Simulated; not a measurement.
## Ga4N4O: geometry relaxation (part 1 of 3)

System: Ga4N4O (slab, 9 atoms in the cell).
Method: DFT PBE+D3(BJ), scalar-relativistic, plane waves, PAW, PAW set soft_1, spin-polarised.

The input holds or restrains some coordinates. Forces given for the steps count only the free coordinates. Figures and captions count atoms from 1; the log counts them from 0 in places.

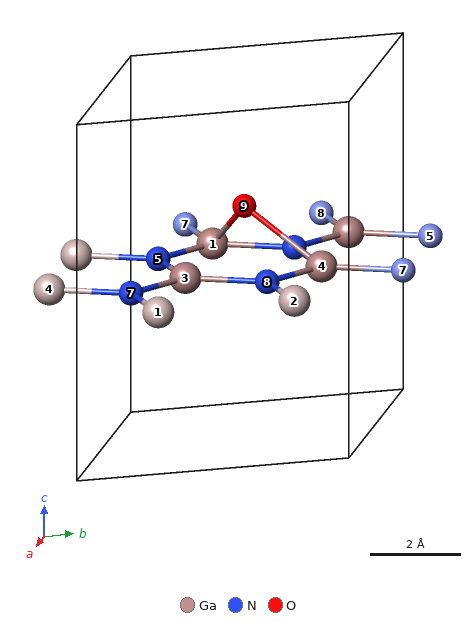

Figure 1. The structure as given in the input (ball-and-stick view of the cell of the calculation, with the vacuum cut short, seen slightly off an axis; neighbours outside the cell are drawn fainter; atoms are numbered from 1 in the order of the input). An atom can appear more than once, as a periodic image.

## Input file
```yaml
crystal:
  lattice:
    - [6.4131457183, 0.0, 0.0]
    - [-3.2065728592, 5.5539471103, 0.0]
    - [0.0, 0.0, 15.5]
  atoms:
    - { symbol: Ga, position: [0.1666666667, 0.3333333333, 0.2580645161] }
    - { symbol: Ga, position: [0.1666666667, 0.8333333333, 0.2580645161] }
    - { symbol: Ga, position: [0.6666666667, 0.3333333333, 0.2580645161] }
    - { symbol: Ga, position: [0.6666666667, 0.8333333333, 0.2580645161] }
    - { symbol: "N", position: [0.3333333333, 0.1666666667, 0.2580645161] }
    - { symbol: "N", position: [0.3333333333, 0.6666666667, 0.2580645161] }
    - { symbol: "N", position: [0.8333333333, 0.1666666667, 0.2580645161] }
    - { symbol: "N", position: [0.8333333333, 0.6666666667, 0.2580645161] }
    - { symbol: O, position: [0.4166666667, 0.5, 0.3335257994], spin: 2.0 }
basis:
  ecutwfc: 420
kpoints:
  mp_grid: { grid: [6, 6, 1] }
hamiltonian:
  xc: pbe
  pseudopotentials: { kind: paw, paw: { folder: soft_1 } }
  dispersion: d3bj
scf:
  occupations: { method: gaussian, width: 0.05 }
output:
  forces: true
  eigenvalues: true
  populations: true
magnetization:
  spin_polarized: true
relax:
  adjacent_minimum: "off"
  f_tol: 0.025
  max_steps: 16
  constraints: [{ sites: [0, 1, 2, 3, 4, 5, 6, 7] }, { sites: [8], fix: xy }]
efield:
  axis: 3
  dipole_correction: true
  ramp_width: 0.04
```

Launch command:
```bash
dft run input.yaml --threads 2 --pin off --max-ram 6144MiB --backend cpu --events-out ev --progress --plain --runs-dir out
```

## The program's output
```
Engine: dft, aarch64-unknown-linux-gnu
Pseudopotentials: kind: paw
Pseudopotential: Ga, paw, valence charge 13, recommended cutoff 420 eV (normal), [file]
Pseudopotential: N, paw, valence charge 5, recommended cutoff 420 eV (normal), [file]
Pseudopotential: O, paw, valence charge 6, recommended cutoff 420 eV (normal), [file]
Functional definition: PBE
  parameter kappa = 0.804
  parameter beta = 0.06672455060314922
  exchange = pbe_x(kappa = kappa, mu = beta*pi^2/3)
  correlation = pbe_c(beta = beta)
Crystal: 9 atoms, lattice volume = 552.083 Å³
Basis set: ecut = 420 eV, 10863 PW (Γ), exchange–correlation on 90×90×216 points (8 copies of the dense FFT grid, shifted against one another)
Bands: 49, of which v1, the nominal top of the filled ones, is band 39 counted from 1 (38 counted from 0)
Symmetry: 1 space group operations
k-points: 20 of 36 (time reversal used)
Non-local potential: Ga, projectors of the file, l = 0: 2, l = 1: 2, l = 2: 3, l = 3: 1
Non-local potential: N, projectors of the file, l = 0: 2, l = 1: 2, l = 2: 1
Non-local potential: O, projectors of the file, l = 0: 2, l = 1: 2, l = 2: 1
PAW form: soft (Blöchl's): semilocal exchange-correlation on the pseudo side does not see the compensation charge
PAW one-centre angular grid: Ga, 590 points (default); XC on 64 Gauss nodes
PAW one-centre angular grid: N, 110 points (default); XC on 64 Gauss nodes
PAW one-centre angular grid: O, 110 points (default); XC on 64 Gauss nodes
Initial density: superposition of atomic densities (neutral atoms: chi_scale 0, normalization atom)
Starting moments: Σ|m| = 2 μB on 1 of 9 sites
Initial wavefunctions: pseudopotential atomic-orbital guess
Functional: x = pbe(κ = 0.804, μ = 0.2195149727645171), c = pbe(β = 0.06672455060314922)
SCF iter   1: F=—  HF=-17241.529936 eV  |F-HF|=—  |Δ(HF+E_count)|=         —  Δρ=4.80e-2 (↑3.90e-2 ↓4.80e-2)  dr2=3.84e1  dr2_m=2.26e0  M=0.042 μB ∫|m|=0.715 μB  β_m=0.30  ethr=3.10e-3  p=-0.000 e·Å  D=-1.30e-6 V/Å  ΔV_dip=0.00 eV  dr2_dipole=7.20e-2  V_vac-E_F(+/−)=8.83/8.83 eV  ⟨swp⟩=7.2  Hψ=8490  notcnv=0  defer=2
efield: sawtooth ramp at fractional position 0.7758 (placed from the atoms, in the widest stretch of the axis that holds none; the zero of the levels goes with the place), width 0.0400; the density the first Hamiltonian is built on has a dipole p = -0.000 e·Å; the dipole correction subtracts the counter field D = -1.30e-6 V/Å, which shifts the + side's vacuum level by +0.00 eV against the − side's; the planar-averaged density in the ramp window peaks in size at 5.7e-6 e/Å³
preconditioner: auto → LDOS  [metal: Δε(μ)=0.044 eV  Ē_g=15.088 eV  σ=0.050 eV  W_gap=0.46  n_scr=56 (ndim 8)  ℏωp=14.0 eV  f_vac=0.701  D(μ)=1.80/eV (n_scr^D=2)]
spin=Collinear: LDOS preconditioning applied to the charge; magnetization (m = ρ↑ − ρ↓) channel mixes plain (no charge-response kernel on spin).
SCF iter   2: F=—  HF=-17232.784855 eV  |F-HF|=—  |Δ(HF+E_count)|=    8.75e0  Δρ=2.65e-2 (↑1.76e-2 ↓2.65e-2)  dr2=6.08e0  dr2_m=1.24e0  M=0.001 μB ∫|m|=0.632 μB  β_m=0.30  ethr=3.10e-3  p=-0.155 e·Å  D=-5.09e-2 V/Å  ΔV_dip=0.79 eV  dr2_dipole=1.54e-2  V_vac-E_F(+/−)=7.28/6.49 eV  ⟨swp⟩=3.3  Hψ=4649  notcnv=0  defer=80  κ⁻¹=1.0e0(r=1)
preconditioner: auto → Resta (q_TF=auto, 1.969 Å⁻¹)  ε∞=1.9  [insulator: Δε(μ)=0.147 eV  Ē_g=14.913 eV  σ=0.050 eV  W_gap=0.96  n_scr=56 (ndim 8)  ℏωp=14.0 eV  f_vac=0.715  D(μ)=0.08/eV (n_scr^D=0)  ε∞_Penn≈1.9  vacuum switching on, ρ_ref=1.6e-2 e/Å³]
spin=Collinear: Resta preconditioning applied to the charge; magnetization (m = ρ↑ − ρ↓) channel mixes plain (no charge-response kernel on spin).
SCF iter   3: F=—  HF=-17231.757791 eV  |F-HF|=—  |Δ(HF+E_count)|=    1.03e0  Δρ=1.45e-2 (↑1.45e-2 ↓1.38e-2)  dr2=7.00e-1  dr2_m=6.99e-1  M=0.026 μB ∫|m|=0.523 μB  β_m=0.30  ethr=3.10e-3  p=-0.240 e·Å  D=-7.88e-2 V/Å  ΔV_dip=1.22 eV  dr2_dipole=3.65e-3  V_vac-E_F(+/−)=5.96/4.74 eV  ⟨swp⟩=3.2  Hψ=4188  notcnv=0  defer=68  κ⁻¹=1.4e-1(r=2)
SCF iter   4: F=—  HF=-17231.851901 eV  |F-HF|=—  |Δ(HF+E_count)|=   9.41e-2  Δρ=1.07e-2 (↑1.02e-2 ↓1.07e-2)  dr2=2.98e-1  dr2_m=4.24e-1  M=0.000 μB ∫|m|=0.445 μB  β_m=0.30  ethr=8.98e-4  p=-0.216 e·Å  D=-7.07e-2 V/Å  ΔV_dip=1.10 eV  dr2_dipole=5.86e-5  V_vac-E_F(+/−)=5.71/4.62 eV  ⟨swp⟩=2.4  Hψ=2273  notcnv=0  defer=68  κ⁻¹=1.1e-2(r=3)
SCF iter   5: F=—  HF=-17231.923009 eV  |F-HF|=—  |Δ(HF+E_count)|=   7.11e-2  Δρ=7.91e-3 (↑7.91e-3 ↓7.11e-3)  dr2=7.29e-2  dr2_m=2.51e-1  M=0.000 μB ∫|m|=0.378 μB  β_m=0.30  ethr=3.83e-4  p=-0.210 e·Å  D=-6.88e-2 V/Å  ΔV_dip=1.07 eV  dr2_dipole=1.37e-4  V_vac-E_F(+/−)=5.47/4.40 eV  ⟨swp⟩=2.4  Hψ=2426  notcnv=0  defer=68  κ⁻¹=3.4e-3(r=4)
SCF iter   6: F=—  HF=-17231.976293 eV  |F-HF|=—  |Δ(HF+E_count)|=   5.33e-2  Δρ=5.47e-3 (↑5.46e-3 ↓5.47e-3)  dr2=3.38e-3  dr2_m=1.50e-1  M=0.000 μB ∫|m|=0.322 μB  β_m=0.30  ethr=9.34e-5  p=-0.199 e·Å  D=-6.52e-2 V/Å  ΔV_dip=1.01 eV  dr2_dipole=8.66e-5  V_vac-E_F(+/−)=5.29/4.28 eV  ⟨swp⟩=2.9  Hψ=3324  notcnv=0  defer=68  κ⁻¹=1.5e-4(r=5)
SCF iter   7: F=—  HF=-17232.005270 eV  |F-HF|=—  |Δ(HF+E_count)|=   2.90e-2  Δρ=4.34e-3 (↑4.34e-3 ↓4.26e-3)  dr2=1.23e-3  dr2_m=9.31e-2  M=0.000 μB ∫|m|=0.274 μB  β_m=0.30  ethr=4.33e-6  p=-0.203 e·Å  D=-6.65e-2 V/Å  ΔV_dip=1.03 eV  dr2_dipole=5.56e-6  V_vac-E_F(+/−)=5.28/4.25 eV  ⟨swp⟩=2.0  Hψ=3696  notcnv=0  defer=68
Mixer restart at iter 7: flushing history
spin-set hold released at iteration 7 (site moments contracting): the magnetisation degrees of freedom join the quasi-Newton model from the next iteration; the mixer history was flushed
SCF iter   8: F=—  HF=-17232.023120 eV  |F-HF|=—  |Δ(HF+E_count)|=   1.79e-2  Δρ=3.41e-3 (↑3.41e-3 ↓3.41e-3)  dr2=6.03e-4  dr2_m=5.85e-2  M=0.000 μB ∫|m|=0.235 μB  β_m=0.30  ethr=1.57e-6  p=-0.204 e·Å  D=-6.68e-2 V/Å  ΔV_dip=1.04 eV  dr2_dipole=1.38e-6  V_vac-E_F(+/−)=5.27/4.24 eV  ⟨swp⟩=2.0  Hψ=3512  notcnv=0  defer=68  κ⁻¹=1.0e0(r=1)
density mixer auto → broyden: gapped, with many states about μ (density of states about μ 0.31 of a free-electron gas's, 56 screened modes)
SCF iter   9: F=—  HF=-17232.054564 eV  |F-HF|=—  |Δ(HF+E_count)|=   3.14e-2  Δρ=7.80e-4 (↑7.80e-4 ↓6.39e-4)  dr2=2.67e-4  dr2_m=2.50e-3  M=0.000 μB ∫|m|=0.089 μB  β_m=0.30  ethr=7.73e-7  p=-0.206 e·Å  D=-6.76e-2 V/Å  ΔV_dip=1.05 eV  dr2_dipole=1.51e-5  V_vac-E_F(+/−)=5.22/4.18 eV  ⟨swp⟩=3.0  Hψ=5586  notcnv=0  defer=68  κ⁻¹=2.0e-3(r=2)
SCF iter  10: F=—  HF=-17232.055793 eV  |F-HF|=—  |Δ(HF+E_count)|=   1.23e-3  Δρ=5.82e-4 (↑5.56e-4 ↓5.82e-4)  dr2=8.85e-5  dr2_m=1.61e-3  M=0.000 μB ∫|m|=0.072 μB  β_m=0.30  ethr=3.43e-7  p=-0.204 e·Å  D=-6.70e-2 V/Å  ΔV_dip=1.04 eV  dr2_dipole=3.82e-8  V_vac-E_F(+/−)=5.22/4.18 eV  ⟨swp⟩=2.0  Hψ=3635  notcnv=0  defer=68  κ⁻¹=1.2e-3(r=3)
SCF iter  11: F=—  HF=-17232.057791 eV  |F-HF|=—  |Δ(HF+E_count)|=   2.00e-3  Δρ=2.24e-4 (↑2.17e-4 ↓2.24e-4)  dr2=4.23e-5  dr2_m=2.41e-4  M=0.000 μB ∫|m|=0.030 μB  β_m=0.30  ethr=1.13e-7  p=-0.203 e·Å  D=-6.65e-2 V/Å  ΔV_dip=1.03 eV  dr2_dipole=3.51e-6  V_vac-E_F(+/−)=5.22/4.19 eV  ⟨swp⟩=3.0  Hψ=5016  notcnv=0  defer=68  κ⁻¹=3.3e-4(r=4)
SCF iter  12: F=—  HF=-17232.058065 eV  |F-HF|=—  |Δ(HF+E_count)|=   2.74e-4  Δρ=1.17e-4 (↑9.85e-5 ↓1.17e-4)  dr2=1.96e-5  dr2_m=5.43e-5  M=0.000 μB ∫|m|=0.015 μB  β_m=0.30  ethr=5.42e-8  p=-0.203 e·Å  D=-6.67e-2 V/Å  ΔV_dip=1.03 eV  dr2_dipole=9.32e-7  V_vac-E_F(+/−)=5.22/4.18 eV  ⟨swp⟩=2.6  Hψ=3488  notcnv=0  defer=68  κ⁻¹=3.2e-4(r=5)
SCF iter  13: F=—  HF=-17232.058128 eV  |F-HF|=—  |Δ(HF+E_count)|=   6.28e-5  Δρ=5.69e-5 (↑5.67e-5 ↓5.69e-5)  dr2=4.08e-6  dr2_m=1.52e-5  M=0.000 μB ∫|m|=0.008 μB  β_m=0.30  ethr=2.00e-8  p=-0.204 e·Å  D=-6.70e-2 V/Å  ΔV_dip=1.04 eV  dr2_dipole=1.69e-7  V_vac-E_F(+/−)=5.22/4.18 eV  ⟨swp⟩=17.9  Hψ=10734  notcnv=0  κ⁻¹=2.5e-5(r=6)
SCF iter  14: F=—  HF=-17232.058154 eV  |F-HF|=—  |Δ(HF+E_count)|=   2.56e-5  Δρ=2.58e-5 (↑2.37e-5 ↓2.58e-5)  dr2=3.14e-6  dr2_m=2.52e-6  M=0.000 μB ∫|m|=0.003 μB  β_m=0.30  ethr=5.23e-9  p=-0.204 e·Å  D=-6.69e-2 V/Å  ΔV_dip=1.04 eV  dr2_dipole=5.64e-8  V_vac-E_F(+/−)=5.22/4.18 eV  ⟨swp⟩=8.6  Hψ=8461  notcnv=0  κ⁻¹=3.3e-6(r=7)
SCF iter  15: F=—  HF=-17232.058156 eV  |F-HF|=—  |Δ(HF+E_count)|=   2.25e-6  Δρ=1.55e-5 (↑1.54e-5 ↓1.55e-5)  dr2=6.13e-7  dr2_m=1.04e-6  M=0.000 μB ∫|m|=0.002 μB  β_m=0.30  ethr=4.02e-9  p=-0.204 e·Å  D=-6.69e-2 V/Å  ΔV_dip=1.04 eV  dr2_dipole=4.94e-9  V_vac-E_F(+/−)=5.22/4.18 eV  ⟨swp⟩=8.1  Hψ=6796  notcnv=0  κ⁻¹=1.9e-6(r=8)
SCF iter  16: F=—  HF=-17232.058157 eV  |F-HF|=—  |Δ(HF+E_count)|=   1.04e-6  Δρ=8.96e-6 (↑8.49e-6 ↓8.96e-6)  dr2=8.84e-8  dr2_m=3.66e-7  M=0.000 μB ∫|m|=0.002 μB  β_m=0.30  ethr=7.86e-10  p=-0.204 e·Å  D=-6.69e-2 V/Å  ΔV_dip=1.04 eV  dr2_dipole=1.75e-9  V_vac-E_F(+/−)=5.22/4.18 eV  ⟨swp⟩=6.6  Hψ=6617  notcnv=0  κ⁻¹=1.9e-6(r=8)
SCF iter  17: F=—  HF=-17232.058157 eV  |F-HF|=—  |Δ(HF+E_count)|=   3.57e-7  Δρ=6.22e-6 (↑6.22e-6 ↓5.68e-6)  dr2=1.26e-8  dr2_m=1.75e-7  M=0.000 μB ∫|m|=0.001 μB  β_m=0.30  ethr=1.13e-10  p=-0.204 e·Å  D=-6.69e-2 V/Å  ΔV_dip=1.04 eV  dr2_dipole=4.68e-11  V_vac-E_F(+/−)=5.22/4.18 eV  ⟨swp⟩=5.9  Hψ=4868  notcnv=0  κ⁻¹=2.4e-5(r=8)
SCF iter  18: F=—  HF=-17232.058158 eV  |F-HF|=—  |Δ(HF+E_count)|=   2.58e-7  Δρ=3.53e-6 (↑3.53e-6 ↓3.25e-6)  dr2=5.08e-9  dr2_m=5.67e-8  M=0.000 μB ∫|m|=0.001 μB  β_m=0.30  ethr=1.61e-11  p=-0.204 e·Å  D=-6.69e-2 V/Å  ΔV_dip=1.04 eV  dr2_dipole=2.15e-11  V_vac-E_F(+/−)=5.22/4.18 eV  ⟨swp⟩=5.8  Hψ=4956  notcnv=0  κ⁻¹=1.1e-5(r=8)
SCF iter  19: F=—  HF=-17232.058158 eV  |F-HF|=—  |Δ(HF+E_count)|=   8.48e-8  Δρ=2.04e-6 (↑1.86e-6 ↓2.04e-6)  dr2=2.27e-9  dr2_m=1.85e-8  M=0.000 μB ∫|m|=0.000 μB  β_m=0.30  ethr=6.51e-12  p=-0.204 e·Å  D=-6.69e-2 V/Å  ΔV_dip=1.04 eV  dr2_dipole=1.07e-11  V_vac-E_F(+/−)=5.22/4.18 eV  ⟨swp⟩=3.0  Hψ=4528  notcnv=0  κ⁻¹=2.2e-5(r=8)
SCF iter  20: F=-17232.058158 eV  HF=-17232.058158 eV  |F-HF|=5.80e-9  |Δ(HF+E_count)|=   2.03e-8  Δρ=1.36e-6 (↑1.23e-6 ↓1.36e-6)  dr2=5.58e-10  dr2_m=8.26e-9  M=0.000 μB ∫|m|=0.000 μB  ethr=2.91e-12  p=-0.204 e·Å  D=-6.69e-2 V/Å  ΔV_dip=1.04 eV  dr2_dipole=5.69e-13  V_vac-E_F(+/−)=5.22/4.18 eV  ⟨swp⟩=3.0  Hψ=4288  notcnv=0
WARN: the starting moments were not kept: the SCF closed with an absolute magnetisation of 2.3e-4 μB, where they sum to 2 μB in size (1 site). That is at most 0.1 of that sum. Measured as dr2_m measures the in/out step, that magnetisation stands 2.9e-8 eV from none, at or under the dr2_threshold of 1.6e-5 eV: it is no larger than a step whose dr2_m would equal this threshold. The system may hold no moment; this SCF shows only that its start led to no more than that. To try another start: raise the starting moments (crystal.atoms[].spin, magnetization.per_species, magnetization.initial_magnetization, or on a non-collinear deck that types none of these the spinor_matrix: blocks that start its atoms; where the total moment is fixed, keep their sum and leave initial_magnetization as it is; typed ones take the place of any that the run laid by itself, positive ones on a crystal's lanthanoids without a Hubbard term where scf.initial_density.shell_occupations: [] is typed) or, if the notice of its spin-set hold's release reads "site moments contracting" or "site moments show no strong build", lengthen the hold (scf.mixing.spin_hold: { on: { confirm: 4 } }). Each may lead to a state that holds a moment. A second SCF, from the converged charge density, with the starting moments and any scf.initial_density.shell_occupations laid on it anew, would have followed, and was not run: the deck does not ask for one (magnetization.retry_lost_moments is false, the default). To let it run, set magnetization.retry_lost_moments: true and run the deck again, where that key's refused combinations let it; where memory then withholds it, that run's warning says so.
SCF 1 converged in 20 iterations: F = -17232.058158 eV  dr2 = 5.58e-10
  greatest PAW one-centre occupation: 0.996 electrons in one spin orbital (limit 2), on the Ga atom at site 3 (counted from 0), in its partial waves of l = 2
```

Cost: the PBE+D3(BJ) relaxation behind this (9 atoms in its input) took 8 min of wall time on 2 threads of Arm Neoverse V2, with a peak memory of 1.2 GiB. The host was shared, so the time is rough. The program was a development build.
